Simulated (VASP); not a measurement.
# Adsorption of Cl2 on Si(100), buckled dimers

Aim: how strongly Cl2 binds to Si(100), buckled dimers, and how it shifts the vacuum level. The molecule starts over a lower dimer atom site, upright.

Method: PBE with D3(BJ); plane waves and PAW (Si, H), in the first sound run; inputs show where later runs differ, in VASP 6.6.1.

### Step 1. Starting point

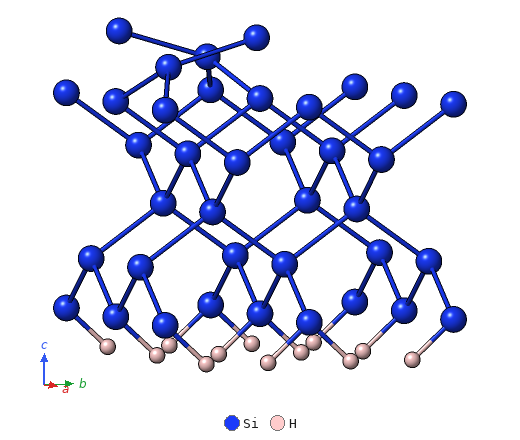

The cell as given, from the side, with the c axis up (silicon blue, hydrogen pink). Some periodic images of atoms are drawn too.

The cell holds 32 atoms: 24 Si and 8 H. Cell: a = 7.707 Å, b = 7.707 Å, c = 26.930 Å, α = 90.0°, β = 90.0°, γ = 90.0°. It derives from Si. six layers of Si with buckled dimers on top and H below. Vacuum lies along c.

### Step 2. Surface relaxation

The free atoms relax, while those held by selective dynamics keep their cut positions.

INCAR reads:

```
SYSTEM = Si3H
PREC = Normal
ENCUT = 300
EDIFF = 1E-05
NELM = 120
ISMEAR = 0
SIGMA = 0.05
LREAL = Auto
ALGO = Fast
GGA = PE
IVDW = 12
NBANDS = 80
LORBIT = 11
LWAVE = .FALSE.
LCHARG = .FALSE.
KPAR = 4
NCORE = 2
IBRION = 2
NSW = 40
ISIF = 2
EDIFFG = -0.03
POTIM = 0.4
MAXMIX = 40
IDIPOL = 3
LDIPOL = .TRUE.
DIPOL = 0.5 0.5 0.401
```

POSCAR reads:

```
Si3H
1.0
    7.7074639149      0.0000000000      0.0000000000
    0.0000000000      7.7074639149      0.0000000000
    0.0000000000      0.0000000000     26.9303520000
Si H
24 8
Selective dynamics
Direct
    0.0000000000      0.0000000000      0.3157318600  F F F
    0.5000000000      0.0000000000      0.3157318600  F F F
    0.0000000000      0.5000000000      0.3157318600  F F F
    0.5000000000      0.5000000000      0.3157318600  F F F
    0.2500000000      0.0000000000      0.3663253300  F F F
    0.7500000000      0.0000000000      0.3663253300  F F F
    0.2500000000      0.5000000000      0.3663253300  F F F
    0.7500000000      0.5000000000      0.3663253300  F F F
    0.2500000000      0.2500000000      0.4169188000  T T T
    0.7500000000      0.2500000000      0.4169188000  T T T
    0.2500000000      0.7500000000      0.4169188000  T T T
    0.7500000000      0.7500000000      0.4169188000  T T T
    0.0000000000      0.2500000000      0.4675122700  T T T
    0.5000000000      0.2500000000      0.4675122700  T T T
    0.0000000000      0.7500000000      0.4675122700  T T T
    0.5000000000      0.7500000000      0.4675122700  T T T
    0.0000000000      0.0000000000      0.5181057400  T T T
    0.5000000000      0.0000000000      0.5181057400  T T T
    0.0000000000      0.5000000000      0.5181057400  T T T
    0.5000000000      0.5000000000      0.5181057400  T T T
    0.2500000000      0.0973082700      0.5798390600  T T T
    0.7500000000      0.0973082700      0.5538460800  T T T
    0.2500000000      0.4026917300      0.5538460800  T T T
    0.7500000000      0.4026917300      0.5798390600  T T T
    0.0000000000      0.1430561400      0.2784961700  F F F
    0.0000000000      0.8569438600      0.2784961700  F F F
    0.5000000000      0.1430561400      0.2784961700  F F F
    0.5000000000      0.8569438600      0.2784961700  F F F
    0.0000000000      0.6430561400      0.2784961700  F F F
    0.0000000000      0.3569438600      0.2784961700  F F F
    0.5000000000      0.6430561400      0.2784961700  F F F
    0.5000000000      0.3569438600      0.2784961700  F F F
```

KPOINTS reads:

```
Automatic mesh
0
Gamma
3 3 1
0 0 0
```

The projector-augmented-wave data sets are Si and H (PBE family, release 64).

Launch:

```
mpirun -np 8 vasp_std
```

What it wrote:

```text
[banner, memory and clock lines left out]
running    8 mpi-ranks, on    1 nodes
 distrk:  each k-point on    2 cores,    4 groups
 distr:  one band on    2 cores,    1 groups

 POSCAR found type information on POSCAR SiH
 POSCAR found :  2 types and      32 ions
 LDA part: xc-table for (Slater+PW92), standard interpolation
 POSCAR, INCAR and KPOINTS ok, starting setup
 FFT: planning ... GRIDC
 FFT: planning ... GRID_SOFT
 FFT: planning ... GRID
 WAVECAR not read
 entering main loop
       N       E                     dE             d eps       ncg     rms          rms(c)
DAV:   1     0.379130464245E+03    0.37913E+03   -0.24733E+04   656   0.604E+02
DAV:   2    -0.108698847679E+03   -0.48783E+03   -0.47147E+03   896   0.149E+02
DAV:   3    -0.153042881471E+03   -0.44344E+02   -0.43606E+02   768   0.453E+01
DAV:   4    -0.154485387316E+03   -0.14425E+01   -0.14377E+01   904   0.968E+00
DAV:   5    -0.154539319350E+03   -0.53932E-01   -0.53901E-01   912   0.178E+00    0.192E+01
RMM:   6    -0.150748656136E+03    0.37907E+01   -0.26891E+00   640   0.299E+00    0.113E+01
RMM:   7    -0.149334139959E+03    0.14145E+01   -0.44754E+00   643   0.437E+00    0.160E+00
RMM:   8    -0.149298852211E+03    0.35288E-01   -0.50111E-01   663   0.187E+00    0.948E-01
RMM:   9    -0.149269789411E+03    0.29063E-01   -0.16887E-01   664   0.969E-01    0.330E-01
RMM:  10    -0.149269514573E+03    0.27484E-03   -0.40112E-02   742   0.471E-01    0.299E-01
RMM:  11    -0.149268734210E+03    0.78036E-03   -0.64416E-03   675   0.217E-01    0.135E-01
RMM:  12    -0.149267688127E+03    0.10461E-02   -0.50462E-03   658   0.160E-01    0.556E-02
RMM:  13    -0.149269381882E+03   -0.16938E-02   -0.15882E-03   689   0.930E-02    0.309E-02
RMM:  14    -0.149270610521E+03   -0.12286E-02   -0.62116E-04   647   0.568E-02    0.230E-02
RMM:  15    -0.149271687951E+03   -0.10774E-02   -0.28924E-04   628   0.377E-02    0.138E-02
RMM:  16    -0.149272161218E+03   -0.47327E-03   -0.10295E-04   579   0.240E-02    0.800E-03
RMM:  17    -0.149272691596E+03   -0.53038E-03   -0.47980E-05   521   0.167E-02    0.464E-03
RMM:  18    -0.149272801299E+03   -0.10970E-03   -0.18023E-05   457   0.982E-03    0.462E-03
RMM:  19    -0.149272953214E+03   -0.15191E-03   -0.11483E-05   442   0.728E-03    0.121E-03
RMM:  20    -0.149272981398E+03   -0.28185E-04   -0.36961E-06   399   0.433E-03    0.998E-04
RMM:  21    -0.149272999354E+03   -0.17955E-04   -0.10370E-06   340   0.273E-03    0.601E-04
RMM:  22    -0.149273015327E+03   -0.15973E-04   -0.80408E-07   303   0.243E-03    0.381E-04
RMM:  23    -0.149273023211E+03   -0.78844E-05   -0.53154E-07   273   0.212E-03
   1 F= -.15551999E+03 E0= -.15551952E+03  d E =-.155520E+03
 curvature:   0.00 expect dE= 0.000E+00 dE for cont linesearch  0.000E+00
 trial: gam= 0.00000 g(F)=  0.453E+00 g(S)=  0.000E+00 ort = 0.000E+00 (trialstep = 0.100E+01)
 search vector abs. value=  0.453E+00
 bond charge predicted
       N       E                     dE             d eps       ncg     rms          rms(c)
DAV:   1    -0.149693780830E+03   -0.42077E+00   -0.40233E+00   704   0.453E+00    0.932E-01
RMM:   2    -0.149700637464E+03   -0.68566E-02   -0.21611E-01   646   0.127E+00    0.351E-01
RMM:   3    -0.149706163644E+03   -0.55262E-02   -0.44530E-02   668   0.638E-01    0.165E-01
RMM:   4    -0.149707027453E+03   -0.86381E-03   -0.11354E-02   728   0.315E-01    0.127E-01
RMM:   5    -0.149707488049E+03   -0.46060E-03   -0.17289E-03   679   0.121E-01    0.329E-02
RMM:   6    -0.149707530560E+03   -0.42511E-04   -0.58908E-04   735   0.633E-02    0.141E-02
RMM:   7    -0.149707688664E+03   -0.15810E-03   -0.75387E-05   592   0.221E-02    0.934E-03
RMM:   8    -0.149707847573E+03   -0.15891E-03   -0.15898E-05   447   0.103E-02    0.621E-03
RMM:   9    -0.149707888498E+03   -0.40925E-04   -0.62356E-06   438   0.646E-03    0.285E-03
RMM:  10    -0.149707908308E+03   -0.19810E-04   -0.47380E-06   437   0.486E-03    0.901E-04
RMM:  11    -0.149707914956E+03   -0.66478E-05   -0.13978E-06   356   0.319E-03
   2 F= -.15592676E+03 E0= -.15592663E+03  d E =-.406773E+00
[... from here on, the cycles between the ionic steps are left out ...]
   3 F= -.15633608E+03 E0= -.15633589E+03  d E =-.816087E+00
   4 F= -.15635266E+03 E0= -.15635246E+03  d E =-.832672E+00
   5 F= -.15635460E+03 E0= -.15635440E+03  d E =-.834610E+00
   6 F= -.15647247E+03 E0= -.15647222E+03  d E =-.117867E+00
   7 F= -.15650345E+03 E0= -.15650322E+03  d E =-.148854E+00
   8 F= -.15656560E+03 E0= -.15656534E+03  d E =-.621467E-01
   9 F= -.15657743E+03 E0= -.15657714E+03  d E =-.739758E-01
  10 F= -.15659887E+03 E0= -.15659878E+03  d E =-.214458E-01
  11 F= -.15660610E+03 E0= -.15660607E+03  d E =-.286721E-01
  12 F= -.15661316E+03 E0= -.15661315E+03  d E =-.705717E-02
  13 F= -.15661344E+03 E0= -.15661343E+03  d E =-.734035E-02
  14 F= -.15661775E+03 E0= -.15661775E+03  d E =-.431136E-02
  15 F= -.15661798E+03 E0= -.15661797E+03  d E =-.453506E-02
  16 F= -.15662026E+03 E0= -.15662025E+03  d E =-.228099E-02
  17 F= -.15662074E+03 E0= -.15662073E+03  d E =-.276141E-02
  18 F= -.15662057E+03 E0= -.15662056E+03  d E =-.259636E-02
  19 F= -.15662086E+03 E0= -.15662085E+03  d E =-.288798E-02
 curvature:  -0.95 expect dE=-0.818E-03 dE for cont linesearch -0.304E-06
 trial: gam= 0.75545 g(F)=  0.860E-03 g(S)=  0.000E+00 ort = 0.266E-04 (trialstep = 0.280E+01)
 search vector abs. value=  0.216E-02
 bond charge predicted
       N       E                     dE             d eps       ncg     rms          rms(c)
DAV:   1    -0.150402109041E+03    0.14688E-02   -0.11259E-01   640   0.796E-01    0.117E-01
RMM:   2    -0.150402123454E+03   -0.14414E-04   -0.45595E-03   640   0.192E-01    0.871E-02
RMM:   3    -0.150402387244E+03   -0.26379E-03   -0.12516E-03   663   0.102E-01    0.534E-02
RMM:   4    -0.150402475483E+03   -0.88240E-04   -0.42363E-04   722   0.551E-02    0.672E-02
RMM:   5    -0.150402540154E+03   -0.64671E-04   -0.63420E-05   566   0.221E-02    0.693E-02
RMM:   6    -0.150402542637E+03   -0.24829E-05   -0.20387E-05   464   0.120E-02
  20 F= -.15662219E+03 E0= -.15662217E+03  d E =-.133041E-02
 trial-energy change:   -0.001330  1 .order   -0.001302   -0.002463   -0.000141
 step:   2.9687(harm=  2.9687)  dis= 0.00439  next Energy=  -156.622170 (dE=-0.131E-02)
 reached required accuracy - stopping structural energy minimisation
```

Wall time 4.4 min (8 MPI ranks of Intel Xeon Platinum 8259CL at 2.50GHz (Skylake/Cascade Lake), shared host); peak memory 3.1 GiB; 35 min of CPU time.

The logs omit lines about the potential files and the build; timing stands in the text.

Parts of OUTCAR (step 2):

```text
ion  position               nearest neighbor table
   1  0.000  0.000  0.316-  25 1.49  26 1.49   5 2.36   6 2.36
   2  0.500  0.000  0.316-  27 1.49  28 1.49   5 2.36   6 2.36
   3  0.000  0.500  0.316-  29 1.49  30 1.49   7 2.36   8 2.36
   4  0.500  0.500  0.316-  31 1.49  32 1.49   7 2.36   8 2.36
   5  0.250  0.000  0.366-   9 2.36  11 2.36   1 2.36   2 2.36
   6  0.750  0.000  0.366-  10 2.36  12 2.36   1 2.36   2 2.36
   7  0.250  0.500  0.366-   9 2.36  11 2.36   3 2.36   4 2.36
   8  0.750  0.500  0.366-  10 2.36  12 2.36   3 2.36   4 2.36
   9  0.250  0.250  0.417-   5 2.36   7 2.36  13 2.36  14 2.36
  10  0.750  0.250  0.417-   6 2.36   8 2.36  13 2.36  14 2.36
  11  0.250  0.750  0.417-   5 2.36   7 2.36  15 2.36  16 2.36
  12  0.750  0.750  0.417-   6 2.36   8 2.36  15 2.36  16 2.36
  13  0.000  0.250  0.468-   9 2.36  10 2.36  17 2.36  19 2.36
  14  0.500  0.250  0.468-   9 2.36  10 2.36  18 2.36  20 2.36
  15  0.000  0.750  0.468-  11 2.36  12 2.36  17 2.36  19 2.36
  16  0.500  0.750  0.468-  11 2.36  12 2.36  18 2.36  20 2.36
  17  0.000  0.000  0.518-  22 2.28  15 2.36  13 2.36  21 2.65
  18  0.500  0.000  0.518-  22 2.28  16 2.36  14 2.36  21 2.65
  19  0.000  0.500  0.518-  23 2.28  15 2.36  13 2.36  24 2.65
  20  0.500  0.500  0.518-  23 2.28  16 2.36  14 2.36  24 2.65
  21  0.250  0.097  0.580-  23 2.46  18 2.65  17 2.65
  22  0.750  0.097  0.554-  17 2.28  18 2.28  24 2.46
  23  0.250  0.403  0.554-  19 2.28  20 2.28  21 2.46
  24  0.750  0.403  0.580-  22 2.46  20 2.65  19 2.65
  25  0.000  0.143  0.278-   1 1.49
  26  0.000  0.857  0.278-   1 1.49
  27  0.500  0.143  0.278-   2 1.49
  28  0.500  0.857  0.278-   2 1.49
  29  0.000  0.643  0.278-   3 1.49
  30  0.000  0.357  0.278-   3 1.49
  31  0.500  0.643  0.278-   4 1.49
  32  0.500  0.357  0.278-   4 1.49

  LATTYP: Found a simple tetragonal cell.
 ALAT       =     7.7074639149
 C/A-ratio  =     3.4940613796

 Subroutine GETGRP returns: Found  4 space group operations
 (whereof  1 operations were pure point group operations)

The static configuration has the point symmetry C_1 .
 The point group associated with its full space group is C_2v.

 Found      4 irreducible k-points:

   k-points           NKPTS =      4   k-points in BZ     NKDIM =      4   number of bands    NBANDS=     80

   dimension x,y,z NGX =    36 NGY =   36 NGZ =  120
   dimension x,y,z NGXF=    72 NGYF=   72 NGZF=  240

   ENCUT  =  300.0 eV  22.05 Ry    4.70 a.u.  10.89 10.89 38.03*2*pi/ulx,y,z

   NELECT =     104.0000    total number of electrons

 k-points in reciprocal lattice and weights: Automatic mesh
   0.00000000  0.00000000  0.00000000       0.111
   0.33333333  0.00000000  0.00000000       0.222
   0.00000000  0.33333333  0.00000000       0.222
   0.33333333  0.33333333  0.00000000       0.444

 Edisp (eV)   -6.21728

 dipolmoment           0.000000      0.000000      0.029556 electrons x Angstroem

 average (electrostatic) potential at core
       1 -90.2056       2 -90.2056       3 -90.2056       4 -90.2056       5 -90.5555
       6 -90.5772       7 -90.5772       8 -90.5555       9 -90.4819      10 -90.4819
      11 -90.8064      12 -90.8064      13 -90.6484      14 -90.6484      15 -90.8775
      16 -90.8775      17 -90.7337      18 -90.7337      19 -90.7337      20 -90.7337
      21 -90.3002      22 -91.1749      23 -91.1749      24 -90.3002      25 -37.8125
      26 -37.7303      27 -37.8125      28 -37.7303      29 -37.7303      30 -37.8125
      31 -37.7303      32 -37.8125

 E-fermi :  -1.6762

 k-point     1 :       0.0000    0.0000    0.0000
  band No.  band energies     occupation
    ...
     48      -2.4401      2.00000
     49      -2.3365      2.00000
     50      -2.2957      2.00000
     51      -2.0637      2.00000
     52      -2.0492      2.00000
     53      -1.5640      0.00150
     54      -0.7248      0.00000
     55      -0.6448      0.00000
     56      -0.5545      0.00000
     57      -0.3359      0.00000
    ...

 k-point     2 :       0.3333    0.0000    0.0000
  band No.  band energies     occupation
    ...
     48      -2.7723      2.00000
     49      -2.4231      2.00000
     50      -2.3507      2.00000
     51      -2.2303      2.00000
     52      -1.8878      2.00000
     53      -0.9411      0.00000
     54      -0.7978      0.00000
     55      -0.1418      0.00000
     56       0.0510      0.00000
     57       0.2602      0.00000
    ...

 k-point     3 :       0.0000    0.3333    0.0000
  band No.  band energies     occupation
    ...
     48      -2.5665      2.00000
     49      -2.3155      2.00000
     50      -2.1396      2.00000
     51      -2.0057      2.00000
     52      -1.9520      2.00000
     53      -1.4453      0.00000
     54      -0.7142      0.00000
     55      -0.1417      0.00000
     56       0.0202      0.00000
     57       0.1307      0.00000
    ...

 Edisp (eV)   -6.21965

  Total      -5.64045     4.44842    -6.11708     0.00000     0.00000     0.00000
  in kB      -5.64884     4.45503    -6.12618     0.00000     0.00000     0.00000
  external pressure =       -2.44 kB  Pullay stress =        0.00 kB

  energy-cutoff  :      300.00
  volume of cell :     1599.80
      direct lattice vectors                 reciprocal lattice vectors
     7.707463915  0.000000000  0.000000000     0.129744364  0.000000000  0.000000000
     0.000000000  7.707463915  0.000000000     0.000000000  0.129744364  0.000000000
     0.000000000  0.000000000 26.930352000     0.000000000  0.000000000  0.037132823

 POSITION                                       TOTAL-FORCE (eV/Angst)
 -----------------------------------------------------------------------------------
      0.00000      0.00000      8.50277         0.000803     -0.157852     -0.269596
      3.85373      0.00000      8.50277        -0.000803     -0.157852     -0.269596
      0.00000      3.85373      8.50277        -0.000803      0.157852     -0.269596
      3.85373      3.85373      8.50277         0.000803      0.157852     -0.269596
      1.92687      0.00000      9.86527        -0.000000     -0.474689     -0.332532
      5.78060      0.00000      9.86527        -0.000000     -0.287979     -0.296431
      1.92687      3.85373      9.86527        -0.000000      0.287979     -0.296431
      5.78060      3.85373      9.86527        -0.000000      0.474689     -0.332532
      1.92687      1.91590     11.14737        -0.000000      0.023641      0.002769
      5.78060      1.93784     11.14737        -0.000000     -0.023641      0.002769
      1.92687      5.77151     11.28965        -0.000000     -0.001693     -0.011443
      5.78060      5.78969     11.28965        -0.000000      0.001693     -0.011443
      0.00000      1.92687     12.45655        -0.000000     -0.000000      0.005687
      3.85373      1.92687     12.45655        -0.000000     -0.000000      0.005687
      0.00000      5.78060     12.69684        -0.000000     -0.000000      0.010544
      3.85373      5.78060     12.69684        -0.000000     -0.000000      0.010544
      0.11574      0.09212     13.96817        -0.000969      0.005059     -0.005940
      3.73800      0.09212     13.96817         0.000969      0.005059     -0.005940
      7.59173      3.76162     13.96817         0.000969     -0.005059     -0.005940
      3.96947      3.76162     13.96817        -0.000969     -0.005059     -0.005940
      1.92687      0.62130     15.43835        -0.000000      0.015467     -0.010516
      5.78060      0.97687     14.71293        -0.000000     -0.000442     -0.010656
      1.92687      2.87687     14.71293        -0.000000      0.000442     -0.010656
      5.78060      3.23243     15.43835        -0.000000     -0.015467     -0.010516
      0.00000      1.10260      7.50000         0.005363      0.129128      0.315171
      0.00000      6.60486      7.50000        -0.010655     -0.109195      0.281654
      3.85373      1.10260      7.50000        -0.005363      0.129128      0.315171
      3.85373      6.60486      7.50000         0.010655     -0.109195      0.281654
      0.00000      4.95633      7.50000         0.010655      0.109195      0.281654
      0.00000      2.75113      7.50000        -0.005363     -0.129128      0.315171
      3.85373      4.95633      7.50000        -0.010655      0.109195      0.281654
      3.85373      2.75113      7.50000         0.005363     -0.129128      0.315171
 -----------------------------------------------------------------------------------
    total drift:                               -0.000000      0.000000     -0.012440

  FREE ENERGIE OF THE ION-ELECTRON SYSTEM (eV)
  ---------------------------------------------------
  free  energy   TOTEN  =      -156.6221945222 eV

  energy  without entropy=     -156.6221518256  energy(sigma->0) =     -156.62217317

 reached required accuracy - stopping structural energy minimisation

 vacuum level on the upper side and lower side of the slab         3.116         3.046

 total charge
# of ion       s       p       d       tot
------------------------------------------
    1        0.745   1.000   0.000   1.745
    2        0.745   1.000   0.000   1.745
    3        0.745   1.000   0.000   1.745
    4        0.745   1.000   0.000   1.745
    5        0.746   0.953   0.000   1.699
    6        0.746   0.951   0.000   1.697
    7        0.746   0.951   0.000   1.697
    8        0.746   0.953   0.000   1.699
    9        0.754   0.971   0.000   1.726
   10        0.754   0.971   0.000   1.726
   11        0.750   0.911   0.000   1.662
   12        0.750   0.911   0.000   1.662
   13        0.764   0.922   0.000   1.686
   14        0.764   0.922   0.000   1.686
   15        0.750   0.908   0.000   1.658
   16        0.750   0.908   0.000   1.658
   17        0.758   0.908   0.000   1.666
   18        0.758   0.908   0.000   1.666
   19        0.758   0.908   0.000   1.666
   20        0.758   0.908   0.000   1.666
   21        0.825   0.813   0.000   1.638
   22        0.813   0.815   0.000   1.628
   23        0.813   0.815   0.000   1.628
   24        0.825   0.813   0.000   1.638
   25        0.572   0.015   0.000   0.586
   26        0.573   0.015   0.000   0.587
   27        0.572   0.015   0.000   0.586
   28        0.573   0.015   0.000   0.587
   29        0.573   0.015   0.000   0.587
   30        0.572   0.015   0.000   0.586
   31        0.573   0.015   0.000   0.587
   32        0.572   0.015   0.000   0.586
--------------------------------------------------
tot         22.888  22.238   0.000  45.126

[... 1 further part left out ...]
```

The gap is read on the k-mesh alone, so it is an upper bound where the band edges lie off the mesh. The run keeps the 4 symmetry operations of its start, so it cannot find a distortion of lower symmetry.

[end of part 1 of 10]

[Lines on the potential files, build, host, timing and source positions are cut from VASP's logs without a mark.]

[Logs are printed without paths, hosts, clocks, repeated set-up lines and the standing remarks that a program may print on its own settings, such as how far it seeks lower states.]

[Hosts, paths, dates, database ids (printed as entryN), source tags and the programs' standing remarks are cut or masked in the printed files.]

[Runs that stopped without an error message from VASP are left out.]

[In band tables of VASP the shares of atoms and orbitals are scaled to a sum of 1 inside the atoms' spheres.]
